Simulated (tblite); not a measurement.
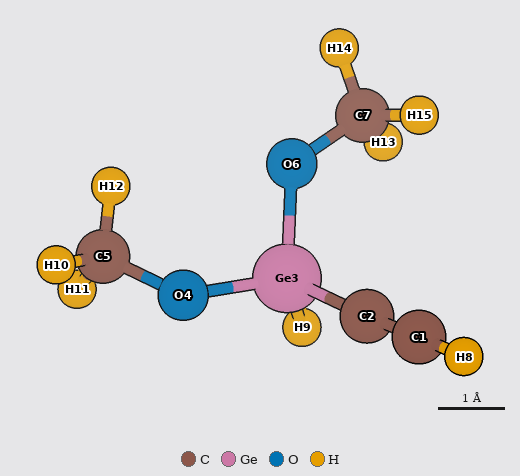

Fig. 1: The structure as given in the input (ball-and-stick view, seen at a tilt; atoms are numbered from 1 in the order of the input). Sticks mark near contacts.

**C₄H₈GeO₂: molecular dynamics (part 1 of 2)**

- system: C₄H₈GeO₂, SMILES C#[C][GeH]([O]C)[O]C
- method: GFN2-xTB Langevin dynamics, gas phase (tblite 0.8.0)

**The program's output**
```
t/fs     T/K      E/eV
    0.0   239.3   -616.06082
   25.0   158.2   -615.66181
   50.0   225.4   -615.74365
   75.0   144.5   -615.68587
  100.0   242.1   -615.63720
  125.0   326.8   -615.82169
  150.0   326.5   -615.56953
  175.0   319.5   -615.41181
  200.0   447.0   -615.69886
  225.0   414.3   -615.75369
  250.0   332.9   -615.56694
  275.0   258.9   -615.34957
  300.0   472.7   -615.53953
  325.0   406.6   -615.17149
  350.0   480.3   -615.41431
  375.0   477.0   -615.49962
  400.0   374.3   -615.15179
  425.0   350.9   -615.26706
  450.0   431.9   -615.40707
  475.0   494.5   -615.46334
  500.0   497.3   -615.48505
  525.0   472.9   -615.49073
  550.0   448.4   -615.48430
  575.0   365.3   -615.26462
  600.0   407.7   -615.40825
  625.0   441.4   -615.36758
  650.0   436.9   -615.41194
  675.0   378.2   -615.20375
  700.0   613.2   -615.34454
  725.0   583.7   -615.18257
  750.0   558.4   -615.08753
  775.0   628.5   -615.25032
  800.0   438.3   -615.31322
  825.0   297.2   -615.24309
  850.0   381.7   -615.33383
  875.0   313.4   -615.15452
  900.0   418.1   -615.29223
  925.0   344.3   -615.03563
  950.0   421.9   -615.35786
  975.0   390.7   -615.51194
 1000.0   296.7   -615.26736
```

**Trajectory as extended XYZ (Å, eV, eV/Å), 31 of the 41 frames kept, from step=0 to step=40**
```
15
Properties=species:S:1:pos:R:3:forces:R:3 step=0 time_fs=0.0 energy=-616.06082 temperature=239.3
C    -1.7716    2.8222    0.1246    0.0001  -0.0017  -0.0013
C    -1.0962    1.9068   -0.2641   -0.0011   0.0023  -0.0001
Ge   -0.0711    0.4015   -0.8354    0.0038   0.0017   0.0000
O     1.5709    0.8287   -0.4725    0.0015  -0.0020  -0.0019
C     2.6735   -0.0487   -0.3464    0.0017   0.0014  -0.0015
O    -0.3751   -1.0429    0.1278   -0.0035  -0.0025   0.0015
C    -1.5670   -1.7915    0.2036   -0.0015  -0.0022  -0.0029
H    -2.3491    3.6388    0.4560    0.0018  -0.0019  -0.0003
H    -0.3117    0.0865   -2.3030    0.0006   0.0022   0.0008
H     3.4544    0.4993    0.1832   -0.0024  -0.0006   0.0010
H     3.0496   -0.3476   -1.3277   -0.0028   0.0012  -0.0003
H     2.4112   -0.9421    0.2222   -0.0001   0.0008   0.0006
H    -1.9064   -2.1126   -0.7841    0.0018   0.0023   0.0011
H    -1.3502   -2.6727    0.8097    0.0008  -0.0022   0.0025
H    -2.3656   -1.2178    0.6787   -0.0008   0.0012   0.0009
15
Properties=species:S:1:pos:R:3:forces:R:3 step=1 time_fs=25.0 energy=-615.66181 temperature=158.2
C    -1.8094    2.8026    0.0732   -0.0913  -0.1192  -0.0332
C    -1.1307    1.8949   -0.3283   -0.1749   0.2948   0.0742
Ge   -0.0392    0.4378   -0.8412   -0.5079  -1.4213  -0.4724
O     1.5707    0.8726   -0.3550    0.0146  -0.5208  -0.2625
C     2.5810   -0.1263   -0.4075    0.7686   0.9351  -1.0828
O    -0.3799   -1.1154    0.1473    1.1344   1.6976  -0.3852
C    -1.5585   -1.8144    0.2531   -0.6341  -0.1720   1.3165
H    -2.4494    3.5690    0.4069    0.0407   0.0811   0.0118
H    -0.2846   -0.0803   -2.4305    0.2596   0.5087   1.0585
H     3.5074    0.3714   -0.0612   -0.3238  -0.3273  -0.2571
H     2.7096   -0.5240   -1.4451    0.0870   0.4626   0.5600
H     2.3626   -0.9636    0.1976   -0.3319  -0.7615   0.8685
H    -1.9581   -2.0051   -0.7340   -0.5797  -0.0974  -0.0045
H    -1.2468   -2.7546    0.7377   -0.3990  -0.0332  -0.1949
H    -2.3032   -1.3082    0.9717    0.7375  -0.5273  -1.1969
15
Properties=species:S:1:pos:R:3:forces:R:3 step=3 time_fs=75.0 energy=-615.68587 temperature=144.5
C    -1.8490    2.8033    0.0304    0.0303  -0.2412  -0.3161
C    -1.1679    1.9282   -0.4290   -0.0141   0.1402   0.3251
Ge   -0.0606    0.4591   -0.8137   -1.0301  -1.2541  -0.8487
O     1.5116    0.8277   -0.3644    1.4662  -0.2962  -0.0211
C     2.5046   -0.2010   -0.4663    0.0231  -0.2757   1.6179
O    -0.2911   -1.0032    0.1554    0.2339  -0.0658  -0.0410
C    -1.3540   -1.9321    0.2875    0.7872   0.7118  -0.9190
H    -2.5165    3.5648    0.2528   -0.3517   0.5529   0.2824
H    -0.3093   -0.0281   -2.2897    0.1934   0.2910   0.4171
H     3.4513    0.2019   -0.1180    0.0860   0.3382   0.0902
H     2.6474   -0.5365   -1.4642   -0.1068  -0.3097  -0.8800
H     2.2913   -1.0881    0.2037   -0.1119   0.8755  -0.7158
H    -2.0444   -1.8041   -0.5331   -0.4247  -0.1828   0.0269
H    -0.9767   -2.9308    0.3330    0.5662  -0.7283  -0.4643
H    -1.7485   -1.7617    1.2360   -1.3471   0.4442   1.4462
15
Properties=species:S:1:pos:R:3:forces:R:3 step=4 time_fs=100.0 energy=-615.63720 temperature=242.1
C    -1.8955    2.9242    0.0076   -0.1698   0.8206   0.4112
C    -1.1424    2.0516   -0.3346    0.3321  -0.9629  -0.1533
Ge   -0.0859    0.4301   -0.8046   -0.2178   0.1111  -0.2744
O     1.5953    0.8633   -0.4721   -0.0221  -0.6806  -0.3352
C     2.5592   -0.1843   -0.4849    0.2628  -0.6013   1.1360
O    -0.2885   -1.0644    0.2229   -0.0813   0.2114  -0.6714
C    -1.3753   -1.9995    0.2540    0.7571   0.6285  -1.6333
H    -2.4204    3.8027    0.3645    0.3674  -0.8554  -0.4281
H    -0.2472    0.0076   -2.3753   -0.0695   0.2321   0.8863
H     3.5009    0.2303   -0.1079   -0.1470   0.1538   0.0415
H     2.7969   -0.6197   -1.4648   -0.5172   0.1994   0.0597
H     2.2611   -1.0132    0.2346    0.2492   0.8031  -0.8977
H    -2.0389   -1.8465   -0.6403    0.2928  -0.1800   1.0350
H    -0.9872   -3.0199    0.2280    0.2042   0.0912  -0.1240
H    -1.8093   -1.8250    1.1937   -1.2410   0.0290   0.9477
15
Properties=species:S:1:pos:R:3:forces:R:3 step=5 time_fs=125.0 energy=-615.82169 temperature=326.8
C    -1.7815    2.8921    0.0332   -0.3228  -0.0729   0.0306
C    -1.0605    1.9618   -0.1978   -0.0183   0.0830  -0.0310
Ge   -0.1283    0.4367   -0.7867    0.8517  -0.5051  -0.1316
O     1.5769    0.7793   -0.5797   -0.0354   0.2998  -0.1077
C     2.6681   -0.1093   -0.4893    0.2893  -0.4407  -1.7090
O    -0.3170   -1.0104    0.1727   -0.2382  -0.3143   0.1366
C    -1.3622   -1.9767    0.2248   -0.0383   0.4018  -1.2627
H    -2.5040    3.6201    0.2467    0.0260   0.3342   0.1160
H    -0.4798    0.0737   -2.2111   -0.0740   0.0501  -0.1179
H     3.5894    0.4760   -0.3365   -0.4201  -0.1263   0.0442
H     2.8116   -0.7325   -1.4492   -0.2255   0.8998   1.0472
H     2.5073   -0.8121    0.2964    0.0538  -0.4264   0.6879
H    -1.9436   -1.9868   -0.7681    0.4646   0.0770   1.4306
H    -0.8634   -2.9518    0.3022   -0.3141   0.1767   0.2963
H    -1.9950   -1.7216    1.0868    0.0014  -0.4368  -0.4294
15
Properties=species:S:1:pos:R:3:forces:R:3 step=7 time_fs=175.0 energy=-615.41181 temperature=319.5
C    -1.7529    2.9001    0.1478   -0.1293  -0.1058  -0.0871
C    -1.0699    1.9261   -0.0192    0.2692  -0.8439  -0.6525
Ge   -0.1248    0.3752   -0.8024   -0.0653   0.6711   0.5017
O     1.5427    0.8999   -0.7516    0.3187  -0.6989   0.1417
C     2.6643    0.0081   -0.5398    0.3890   2.1809  -0.2384
O    -0.1976   -1.1235    0.2551   -1.1649   0.9374  -0.8854
C    -1.4654   -1.8199    0.2159    0.4781   1.4746   0.5205
H    -2.3914    3.7213    0.2941    0.0553   0.1631   0.2033
H    -0.6532    0.1922   -2.2974    0.1875  -0.1231   0.7010
H     3.5671    0.7473   -0.5725   -1.2727  -1.4753   0.7528
H     2.7812   -0.6288   -1.3775    0.1002  -0.6857  -0.9550
H     2.4845   -0.6248    0.3273    0.4970   0.4830   0.2377
H    -1.5532   -2.2687   -0.7250   -0.2557  -0.7994  -1.4973
H    -1.2802   -2.5766    0.9409   -0.6842  -0.5028   0.8245
H    -2.3935   -1.1702    0.3368    1.2771  -0.6752   0.4323
15
Properties=species:S:1:pos:R:3:forces:R:3 step=8 time_fs=200.0 energy=-615.69886 temperature=447.0
C    -1.6797    2.8279    0.1653   -0.3766   0.0426   0.4848
C    -1.1910    1.7657   -0.1356   -0.1079   0.8974   0.1082
Ge   -0.0977    0.3774   -0.8074   -0.5249  -0.0753  -0.2767
O     1.5236    0.9312   -0.7553    0.7879  -0.8511   0.0733
C     2.6635    0.0228   -0.5586   -1.7411   1.1094   1.4497
O    -0.2436   -1.0424    0.2069   -0.7985  -0.4560  -0.1122
C    -1.4947   -1.7641    0.3507    0.7620   0.7890  -1.6572
H    -2.2146    3.6598    0.5850    0.3601  -0.4705  -0.4078
H    -0.5883    0.0604   -2.2004    0.0711  -0.1087  -0.1816
H     3.4436    0.7481   -0.4153    0.6571  -0.2033   0.3849
H     2.8293   -0.5568   -1.4185    0.1763  -0.7415  -1.0228
H     2.4286   -0.6280    0.3284    0.5902   0.6261  -0.7683
H    -1.7431   -2.3539   -0.5455    0.4545   0.0155   0.0179
H    -1.2735   -2.4137    1.1423   -0.3349  -0.7633   1.2419
H    -2.3470   -1.1024    0.4467    0.0246   0.1899   0.6659
15
Properties=species:S:1:pos:R:3:forces:R:3 step=9 time_fs=225.0 energy=-615.75369 temperature=414.3
C    -1.7155    2.7635    0.2308    0.4694  -1.0345  -0.5052
C    -1.2386    1.7716   -0.2808    0.0203   0.8740   0.3931
Ge   -0.0811    0.3431   -0.8630   -0.2314   0.5978   0.3812
O     1.5598    0.9306   -0.6706   -1.0644   0.2919  -0.0888
C     2.7068    0.1482   -0.5040   -1.3392  -1.4318   0.3356
O    -0.3319   -1.0161    0.2063    0.7096  -0.1930  -0.0630
C    -1.5248   -1.6985    0.5326    0.8377  -0.4435  -1.2368
H    -2.1690    3.6093    0.6557   -0.1546   0.0914   0.0198
H    -0.2872   -0.0059   -2.2834   -0.1634  -0.2097  -0.5552
H     3.4345    0.8287   -0.2212    1.6920   1.0925   0.5970
H     2.9725   -0.3349   -1.4380    0.1346  -0.3183  -0.0508
H     2.5195   -0.5873    0.3137    0.4079   0.2005  -0.6197
H    -1.7994   -2.4135   -0.2658    0.4345  -0.2217   0.4185
H    -1.3150   -2.1637    1.4809   -0.4164  -0.2344   0.2367
H    -2.3087   -1.0043    0.5019   -1.3367   0.9390   0.7376
15
Properties=species:S:1:pos:R:3:forces:R:3 step=11 time_fs=275.0 energy=-615.34957 temperature=258.9
C    -1.9476    2.5140    0.0785   -1.3906   1.2229   0.9240
C    -1.0806    1.9109   -0.4788    0.6686  -1.2391  -0.3269
Ge   -0.0730    0.3143   -0.9031   -0.3356  -0.0208  -0.0962
O     1.4860    0.8607   -0.5442    1.2551   0.6697   0.2337
C     2.8418    0.4857   -0.2951    0.6590   0.6217  -0.0125
O    -0.3587   -1.0126    0.2350    1.1210  -0.2551   0.1633
C    -1.5127   -1.7267    0.6138   -0.8389   1.5039  -0.1055
H    -2.6723    3.1636    0.5477    0.6015  -0.4112  -0.4661
H    -0.4561   -0.1797   -2.3277    0.3068   0.1065   0.2373
H     3.5592    1.3315    0.0610   -1.5805  -0.5250  -1.1101
H     3.2507    0.0117   -1.2035    0.0578   0.1855   0.5039
H     2.9094   -0.1573    0.5621   -0.2585  -0.8682   0.1805
H    -1.5606   -2.7201    0.1333   -0.1544   0.6223  -0.0224
H    -1.5093   -1.8718    1.7231   -0.0264   0.2341  -0.8025
H    -2.3036   -0.9667    0.2948   -0.0849  -1.8470   0.6996
15
Properties=species:S:1:pos:R:3:forces:R:3 step=12 time_fs=300.0 energy=-615.53953 temperature=472.7
C    -2.0215    2.5009    0.0532    1.0687  -0.7963  -0.6812
C    -1.1167    1.8240   -0.3990   -1.3030   0.3891   0.4178
Ge   -0.0593    0.3099   -0.9124    0.7236   0.7284   0.9804
O     1.5418    0.9940   -0.5315   -0.0875  -0.6610   0.1976
C     2.8306    0.5147   -0.2482    1.0169   0.4623   1.0721
O    -0.3761   -1.0264    0.1782   -0.8679  -0.6861   0.4297
C    -1.5607   -1.7765    0.6263    1.4773  -0.6190  -1.7101
H    -2.7762    3.1625    0.3622   -0.0049   0.1659   0.1134
H    -0.0482   -0.0185   -2.3475   -0.1776  -0.2634  -0.5427
H     3.4419    1.3702    0.1214   -0.4370  -0.0037  -0.4264
H     3.3641    0.1058   -1.0964   -0.1795  -0.1426  -0.4572
H     2.9694   -0.2014    0.5917   -0.8900  -0.0065  -0.4585
H    -1.5867   -2.7603   -0.0425   -0.4076   1.9753   1.2475
H    -1.3473   -2.0677    1.6521   -0.0850   0.0215  -0.0280
H    -2.4423   -1.1280    0.5710    0.1534  -0.5638  -0.1543
15
Properties=species:S:1:pos:R:3:forces:R:3 step=13 time_fs=325.0 energy=-615.17149 temperature=406.6
C    -2.0107    2.5714    0.0352   -0.0466   0.2865  -0.1660
C    -1.2765    1.7065   -0.3567    0.4488  -0.3741  -0.2997
Ge   -0.0043    0.3439   -0.9015   -1.6385  -0.3254   0.0362
O     1.4656    1.0688   -0.4280    1.4572  -1.0301   0.1189
C     2.7415    0.4432   -0.2770   -0.2401  -2.0197   1.2922
O    -0.3480   -1.1317    0.0945   -0.8853   0.5320   0.0756
C    -1.5800   -1.7798    0.5715    3.9389  -3.1922  -1.7668
H    -2.6132    3.4066    0.2592   -0.0878  -0.1135   0.1615
H    -0.1172    0.0012   -2.4328    0.1243   0.0944   0.5636
H     3.3918    1.1253    0.1583    1.0503   1.8571   0.5518
H     3.2462    0.0288   -1.1343   -0.4702   0.1524  -0.9238
H     2.8583   -0.4301    0.4864   -1.2153   0.9557  -0.9117
H    -1.6704   -2.7008   -0.1844   -0.6536   1.8911   1.3134
H    -1.1689   -2.2627    1.4741   -0.6767   0.2509   0.0878
H    -2.4308   -1.2157    0.7486   -1.1055   1.0350  -0.1329
15
Properties=species:S:1:pos:R:3:forces:R:3 step=15 time_fs=375.0 energy=-615.49962 temperature=477.0
C    -1.9628    2.6083    0.0397   -0.2282   0.0274  -0.1462
C    -1.3536    1.5846   -0.0762    0.6843  -0.3325  -0.2254
Ge   -0.0669    0.3996   -0.8132    0.5857  -0.3405   0.7875
O     1.5187    0.9528   -0.2124   -0.6062   0.1839  -0.5229
C     2.7530    0.3937   -0.5335    0.7603  -1.5998  -0.5063
O    -0.1900   -1.2444   -0.1587    0.1990   0.3391  -0.0744
C    -1.4087   -1.7216    0.2433   -2.4772  -0.6029   1.5862
H    -2.6219    3.4038    0.0789   -0.4898   0.6668   0.3279
H    -0.3622    0.1738   -2.2533    0.2260   0.2282  -0.5260
H     3.5674    1.0365   -0.1922   -0.2450   0.2772  -0.3291
H     2.8725    0.0632   -1.5958   -0.1035   1.0039   0.3177
H     2.9300   -0.5796   -0.0481   -0.3356   0.1102   0.5368
H    -2.1716   -1.9434   -0.5306    0.8092  -0.1820  -0.3300
H    -1.2808   -2.6320    0.8731    0.1744   0.3476  -0.5501
H    -2.0394   -1.0361    0.9021    1.0467  -0.1268  -0.3457
15
Properties=species:S:1:pos:R:3:forces:R:3 step=16 time_fs=400.0 energy=-615.15179 temperature=374.3
C    -2.1071    2.5242   -0.0230   -0.7150   1.5748   0.6987
C    -1.2880    1.6533   -0.0713    0.1431  -0.2519  -0.1030
Ge   -0.0477    0.4284   -0.7583    0.5582  -0.8896  -1.3387
O     1.4905    0.8982   -0.2388    1.1263   0.8420   0.3790
C     2.7621    0.4173   -0.6000    0.4580  -1.7647   0.9609
O    -0.1638   -1.2477   -0.1876   -2.1453  -1.0695   0.0545
C    -1.4880   -1.8419    0.1469    1.8809  -0.9665   2.0920
H    -2.6554    3.4082    0.2669    0.1565  -0.8244  -0.3512
H     0.1109    0.5668   -2.3317   -0.4817  -0.2641   0.5668
H     3.5895    1.0581   -0.2611   -0.5821  -0.0737   0.4847
H     2.9608    0.2665   -1.6331   -0.4827   0.3083  -1.3775
H     2.8666   -0.6486   -0.2166    0.1769   1.1414   0.1845
H    -2.2786   -1.5047   -0.4178   -1.2847   0.5221  -2.0226
H    -1.5611   -2.9931    0.2757    0.9266   1.7492  -0.7142
H    -1.7588   -1.4566    1.1292    0.2648  -0.0334   0.4861
15
Properties=species:S:1:pos:R:3:forces:R:3 step=17 time_fs=425.0 energy=-615.26706 temperature=350.9
C    -2.2311    2.5440    0.0626    1.8307  -1.6079  -0.4540
C    -1.3100    1.7804   -0.1380   -0.5662   0.2574   0.2932
Ge   -0.0387    0.4219   -0.7020   -0.0109   1.1591  -1.2366
O     1.5763    0.9823   -0.2309    0.9901  -0.2835  -0.9668
C     2.8316    0.3736   -0.6876   -0.9724  -0.9666   1.9773
O    -0.2374   -1.2008   -0.2301   -1.1140  -1.7218   0.5969
C    -1.4540   -1.9761   -0.0111    1.8886  -0.6189   1.2568
H    -3.0030    3.2012    0.1869   -0.9406   0.8970   0.2674
H    -0.2910    0.3137   -2.2709    0.3064   0.2386   0.5168
H     3.7149    0.8618   -0.2705   -0.4791   0.0707   1.0196
H     3.0950    0.4246   -1.6994   -0.7751   0.0835  -1.8958
H     2.7451   -0.7021   -0.3824    0.5893   0.8142  -0.2236
H    -2.3241   -1.4740   -0.2561   -1.4769   0.9284  -1.3761
H    -1.4140   -3.0215   -0.3645    0.3525   0.7682  -0.6094
H    -1.5849   -2.1011    1.0539    0.3774  -0.0182   0.8343
15
Properties=species:S:1:pos:R:3:forces:R:3 step=19 time_fs=475.0 energy=-615.46334 temperature=494.5
C    -2.1826    2.4578    0.2455   -0.4158   0.4487   0.0442
C    -1.3512    1.7026   -0.1508    0.8362  -0.5839  -0.3759
Ge   -0.0628    0.4701   -0.7909   -0.1528  -1.2347  -0.2613
O     1.5102    1.0205   -0.3061   -0.0463  -0.5026   0.0718
C     2.7183    0.3275   -0.6106    0.3854   2.7320  -0.6042
O    -0.2574   -1.1302    0.0858    0.5576   1.7061  -0.1013
C    -1.1639   -2.1325   -0.0426   -2.4129  -1.3540   2.1655
H    -2.8926    3.1720    0.4916   -0.4952   0.4003   0.3292
H    -0.1855    0.1758   -2.3481    0.0483   0.2222   0.6229
H     3.5056    0.9609   -0.2138    0.2990   0.4605   0.4820
H     2.9100    0.4128   -1.6776   -0.2138  -0.8497  -0.2786
H     2.8834   -0.5904   -0.1500   -0.4589  -1.7646   0.2974
H    -2.2329   -1.9242   -0.3817    1.3104   0.3313   0.1776
H    -0.7644   -2.9020   -0.6288    0.4614  -1.1552  -1.3168
H    -1.3224   -2.6719    0.9958    0.2975   1.1437  -1.2526
15
Properties=species:S:1:pos:R:3:forces:R:3 step=20 time_fs=500.0 energy=-615.48505 temperature=497.3
C    -2.1802    2.5494    0.2905    1.6842  -1.4030  -1.0197
C    -1.3796    1.7663   -0.2142   -1.1804   1.1121   0.8381
Ge   -0.1099    0.4048   -0.8493   -0.0377   1.9464  -0.2518
O     1.4714    1.0094   -0.2972   -0.4910  -0.3077   0.2751
C     2.7030    0.3210   -0.4671   -0.0176   2.4200  -2.8839
O    -0.1669   -0.9636    0.1198   -0.4642  -0.6286   0.5887
C    -0.9606   -2.1040    0.0736   -0.6763  -1.2042  -0.6138
H    -2.8058    3.3043    0.6955    0.0966  -0.2758  -0.1198
H    -0.2857    0.2189   -2.4086    0.1636  -0.0693   0.5526
H     3.4479    1.1467   -0.3889   -0.1049  -0.5358  -0.0352
H     2.6965   -0.0067   -1.5495    0.5397  -0.1736   1.0423
H     2.9915   -0.4393    0.1840   -0.2897  -1.2345   1.1053
H    -2.0492   -1.9877   -0.2661    1.4563   0.1689   0.2569
H    -0.4262   -2.8149   -0.5910   -0.6701   0.0294   0.1173
H    -0.9871   -2.5647    1.0622   -0.0084   0.1557   0.1480
15
Properties=species:S:1:pos:R:3:forces:R:3 step=21 time_fs=525.0 energy=-615.49073 temperature=472.9
C    -2.0121    2.5731    0.2765   -0.7693   0.5995   0.0729
C    -1.3677    1.7480   -0.2987    0.3290  -0.5805  -0.2255
Ge   -0.1557    0.4100   -0.8474    1.1017  -0.4631   0.6348
O     1.3711    1.1091   -0.3957    0.9420  -0.2393   0.4839
C     2.6606    0.4508   -0.3758   -0.0165   0.3240   0.1711
O    -0.0442   -1.0503    0.1649   -1.6100  -1.1413  -0.5418
C    -0.8917   -2.2549    0.0850    1.4567   0.5478  -2.4181
H    -2.7058    3.3023    0.5846    0.0827   0.0925   0.2036
H    -0.0465    0.0331   -2.2797   -0.3195  -0.0921  -0.4295
H     3.3917    1.3112   -0.4762   -0.5653  -1.2524  -0.3612
H     2.6637   -0.3474   -1.1473    0.4841   0.8416   0.0593
H     2.9415   -0.0983    0.5649   -0.8025   0.7073  -0.3997
H    -1.8645   -2.1343   -0.4594    0.9333   0.1540   0.5628
H    -0.2852   -3.0652   -0.4370   -0.6623   0.9435   0.2636
H    -1.0062   -2.5861    1.0569   -0.5843  -0.4415   1.9240
```

Run time: the tblite run behind this (15 atoms in its input) needed 37 s of wall time on one thread (processor not recorded).
